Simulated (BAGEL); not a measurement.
**C4F6 (hexafluoro-2-butyne), step by step**

Wanted: the energy (HF/6-31G*), then a single-point energy (NEVPT2(2,2)/6-31G*) of C4F6 (hexafluoro-2-butyne). 

The calculation is run with BAGEL 1.2.2.

## Step 1: The molecule

C4F6 has 10 atoms, charge 0, and is taken as a singlet. As SMILES, `FC(F)(F)C#CC(F)(F)F`. One bond was lengthened or shortened from a relaxed shape.

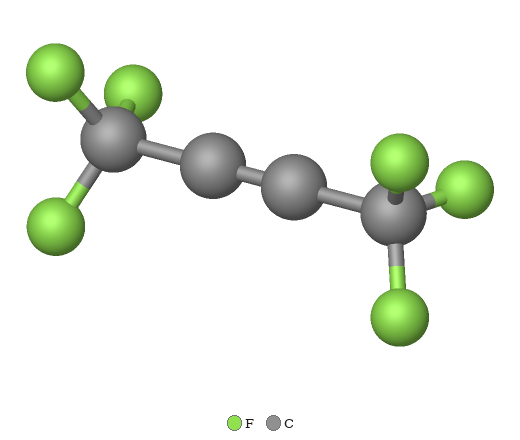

The structure, seen from a chosen angle (fluorine green, carbon grey).

## Step 2: The energy at HF/6-31G(d) (density fitting with svp-jkfit, spherical functions) (run 1)

Input file job.json:

```json
{ "bagel" : [

{
  "title" : "molecule",
  "basis" : "6-31gs.json",
  "df_basis" : "svp-jkfit",
  "angstrom" : "true",
  "geometry" : [
    { "atom" : "F", "xyz" : [   -0.315955,   -2.455429,   -1.144513 ] },
    { "atom" : "C", "xyz" : [   -0.528745,   -1.194699,   -1.516853 ] },
    { "atom" : "F", "xyz" : [   -1.834645,   -1.039619,   -1.726493 ] },
    { "atom" : "F", "xyz" : [    0.102985,   -0.991649,   -2.671433 ] },
    { "atom" : "C", "xyz" : [   -0.051585,   -0.261009,   -0.490963 ] },
    { "atom" : "C", "xyz" : [    0.336675,    0.499531,    0.344157 ] },
    { "atom" : "C", "xyz" : [    0.812745,    1.434161,    1.369697 ] },
    { "atom" : "F", "xyz" : [    1.323545,    0.776161,    2.408677 ] },
    { "atom" : "F", "xyz" : [   -0.184375,    2.197671,    1.812677 ] },
    { "atom" : "F", "xyz" : [    1.617140,    2.112640,    0.952790 ] }
  ]
},
{
  "title" : "hf"
},
{
  "title" : "print",
  "file" : "orbitals.molden",
  "orbitals" : "true"
}

]}
```

The basis set 6-31G* is read from a file made from the Basis Set Exchange's data (not shown).

Launch:

```console
BAGEL_NUM_THREADS=1 BAGEL job.json > job.out
```

Log:

```text
* using 1 threads per process

  ===============================================================
  ===============================================================

  *** Geometry ***

  { "atom" : "F", "xyz" : [     -0.597068,     -4.640088,     -2.162816 ] },
  { "atom" : "C", "xyz" : [     -0.999183,     -2.257654,     -2.866437 ] },
  { "atom" : "F", "xyz" : [     -3.466977,     -1.964595,     -3.262599 ] },
  { "atom" : "F", "xyz" : [      0.194613,     -1.873945,     -5.048277 ] },
  { "atom" : "C", "xyz" : [     -0.097482,     -0.493236,     -0.927786 ] },
  { "atom" : "C", "xyz" : [      0.636224,      0.943977,      0.650362 ] },
  { "atom" : "C", "xyz" : [      1.535865,      2.710172,      2.588352 ] },
  { "atom" : "F", "xyz" : [      2.501138,      1.466732,      4.551740 ] },
  { "atom" : "F", "xyz" : [     -0.348418,      4.152996,      3.425463 ] },
  { "atom" : "F", "xyz" : [      3.055952,      3.992311,      1.800512 ] },

  Number of auxiliary basis functions:      762

  Since a DF basis is specified, we compute 2- and 3-index integrals:
    o Being stored without compression. Storage requirement is 0.119 GB

  Number of basis functions:      140
  Number of electrons      :       78

    * METHOD: MOLECULE                             0.76

  *** RHF ***

  === Nuclear Repulsion ===
   550.8824168250

      * DIIS with orbital gradients will be used.

  === RHF iteration (6-31gs.json) ===
      0       -747.52326403          0.01973167           0.45
      1       -747.83822304          0.01221632           0.45
      2       -747.98848547          0.00109603           0.44
      3       -747.99075816          0.00037983           0.44
      4       -747.99093344          0.00010275           0.44
      5       -747.99094992          0.00003988           0.45
      6       -747.99095264          0.00001439           0.44
      7       -747.99095313          0.00000298           0.44
      8       -747.99095315          0.00000102           0.44
      9       -747.99095315          0.00000037           0.44
     10       -747.99095315          0.00000018           0.44
     11       -747.99095315          0.00000007           0.44
     12       -747.99095315          0.00000003           0.45
     13       -747.99095315          0.00000001           0.43
     14       -747.99095315          0.00000001           0.44
    * SCF iteration converged.

    * Permanent dipole moment:
           (   -0.274145,    -0.253551,     0.086840) a.u.

    * METHOD: HF                                   7.28

    * METHOD: PRINT                                0.03

  ===============================================================
```

Wall time 8.4 s (1 thread of Arm Neoverse V2, shared host); peak memory 0.36 GiB.

## Step 3: The energy at NEVPT2(2,2)/6-31G(d) (density fitting with svp-jkfit, spherical functions) (run 2)

Input file calc.json:

```json
{ "bagel": [

{
  "title": "molecule",
  "basis": "6-31gs.json",
  "df_basis": "svp-jkfit",
  "angstrom": true,
  "geometry": [
    { "atom": "F", "xyz": [      -0.315955,      -2.455429,      -1.144513 ] },
    { "atom": "C", "xyz": [      -0.528745,      -1.194699,      -1.516853 ] },
    { "atom": "F", "xyz": [      -1.834645,      -1.039619,      -1.726493 ] },
    { "atom": "F", "xyz": [       0.102985,      -0.991649,      -2.671433 ] },
    { "atom": "C", "xyz": [      -0.051585,      -0.261009,      -0.490963 ] },
    { "atom": "C", "xyz": [       0.336675,       0.499531,       0.344157 ] },
    { "atom": "C", "xyz": [       0.812745,       1.434161,       1.369697 ] },
    { "atom": "F", "xyz": [       1.323545,       0.776161,       2.408677 ] },
    { "atom": "F", "xyz": [      -0.184375,       2.197671,       1.812677 ] },
    { "atom": "F", "xyz": [       1.617140,       2.112640,       0.952790 ] }
  ]
},

{ "title": "hf" },

{ "title": "casscf", "nstate": 1, "nact": 2, "nclosed": 38, "active": [11, 59], "maxiter": 200, "natocc": true },

{ "title": "nevpt2", "nstate": 1, "nact": 2, "nclosed": 38, "active": [11, 59], "maxiter": 200, "natocc": true, "ncore": 10 },

{ "title": "print", "file": "orbitals.molden", "orbitals": true }

]}
```

The basis set 6-31G* is read from a file made from the Basis Set Exchange's data (not shown).

Launch:

```console
BAGEL_NUM_THREADS=1 BAGEL calc.json > calc.out
```

Log:

```text
* using 1 threads per process

  ===============================================================
  ===============================================================

  *** Geometry ***

  { "atom" : "F", "xyz" : [     -0.597068,     -4.640088,     -2.162816 ] },
  { "atom" : "C", "xyz" : [     -0.999183,     -2.257654,     -2.866437 ] },
  { "atom" : "F", "xyz" : [     -3.466977,     -1.964595,     -3.262599 ] },
  { "atom" : "F", "xyz" : [      0.194613,     -1.873945,     -5.048277 ] },
  { "atom" : "C", "xyz" : [     -0.097482,     -0.493236,     -0.927786 ] },
  { "atom" : "C", "xyz" : [      0.636224,      0.943977,      0.650362 ] },
  { "atom" : "C", "xyz" : [      1.535865,      2.710172,      2.588352 ] },
  { "atom" : "F", "xyz" : [      2.501138,      1.466732,      4.551740 ] },
  { "atom" : "F", "xyz" : [     -0.348418,      4.152996,      3.425463 ] },
  { "atom" : "F", "xyz" : [      3.055952,      3.992311,      1.800512 ] },

  Number of auxiliary basis functions:      762

  Since a DF basis is specified, we compute 2- and 3-index integrals:
    o Being stored without compression. Storage requirement is 0.119 GB

  Number of basis functions:      140
  Number of electrons      :       78

    * METHOD: MOLECULE                             0.76

  *** RHF ***

  === Nuclear Repulsion ===
   550.8824168250

      * DIIS with orbital gradients will be used.

  === RHF iteration (6-31gs.json) ===
      0       -747.52326403          0.01973167           0.45
      1       -747.83822304          0.01221632           0.44
      2       -747.98848547          0.00109603           0.43
      3       -747.99075816          0.00037983           0.44
      4       -747.99093344          0.00010275           0.45
      5       -747.99094992          0.00003988           0.44
      6       -747.99095264          0.00001439           0.44
      7       -747.99095313          0.00000298           0.44
      8       -747.99095315          0.00000102           0.45
      9       -747.99095315          0.00000037           0.44
     10       -747.99095315          0.00000018           0.45
     11       -747.99095315          0.00000007           0.44
     12       -747.99095315          0.00000003           0.43
     13       -747.99095315          0.00000001           0.44
     14       -747.99095315          0.00000001           0.44
    * SCF iteration converged.

    * Permanent dipole moment:
           (   -0.274145,    -0.253551,     0.086840) a.u.

    * METHOD: HF                                   7.27

  ---------------------------
      CASSCF calculation
  ---------------------------

    ==== Active orbitals : =====
         Orbital 11
         Orbital 59
    ============================

    * nstate   :      1
    * nclosed  :     38
    * nact     :      2
    * nvirt    :    100
  === CASSCF iteration (6-31gs.json) ===

    * Using the second-order algorithm

      0  0      -747.99121346     3.32e-05      0.07

      1  0      -747.99933198     4.24e-04      1.51

      2  0      -748.00590727     1.98e-04      2.18

      3  0      -748.00636322     6.34e-05      2.48

      4  0      -748.00637466     2.19e-05      2.49

      5  0      -748.00637493     6.48e-06      2.48

      6  0      -748.00637494     1.79e-06      2.63

      7  0      -748.00637494     4.85e-07      2.60

      8  0      -748.00637494     1.30e-07      2.54

      9  0      -748.00637494     3.47e-08      2.39

     10  0      -748.00637494     9.26e-09      1.87

    * Second-order optimization converged. *

     guess   0:   closed 1.                   open ..

  === FCI iteration ===

      0  0      -747.99087171     1.17e-01      0.00
      1  0      -748.00636723     1.95e-03      0.00
      2  0 *    -748.00637494     7.76e-16      0.00

     * ci vector, state   0, <S^2> = 0.0000
       2.     0.9978035294
       .2    -0.0662428611

    * METHOD: CASSCF                              24.14

    * freezing 10 orbitals

  === DF-NEVPT2 calculation ===

    * 3-index integral transformation done
    * assembly done

      NEVPT2 correlation energy:   -1.4638114693      1.26

          (+0)     -1.3684579314
          (+0)'    -0.0466704506
          (+1)     -0.0103196672
          (+1)'    -0.0000000000
          (+2)     -0.0006876944
          (-1)     -0.0335885771
          (-1)'     0.0000000000
          (-2)     -0.0040871485

      NEVPT2 total energy:       -749.4701864101

    * METHOD: NEVPT2                               2.01

    * METHOD: PRINT                                0.03

  ===============================================================
```

Wall time 35 s (1 thread of Arm Neoverse V2, shared host); peak memory 0.38 GiB.

## Step 4: Summary of results

```
                               quantity          value
         run 1, HF/6-31G*: total energy  -747.99095 Eh
        run 1, HF/6-31G*: dipole moment         0.97 D
          run 1, HF/6-31G*: HOMO energy      -12.70 eV
          run 1, HF/6-31G*: LUMO energy        3.62 eV
        run 1, HF/6-31G*: HOMO–LUMO gap       16.32 eV
run 2, NEVPT2(2,2)/6-31G*: total energy  -749.47019 Eh
```
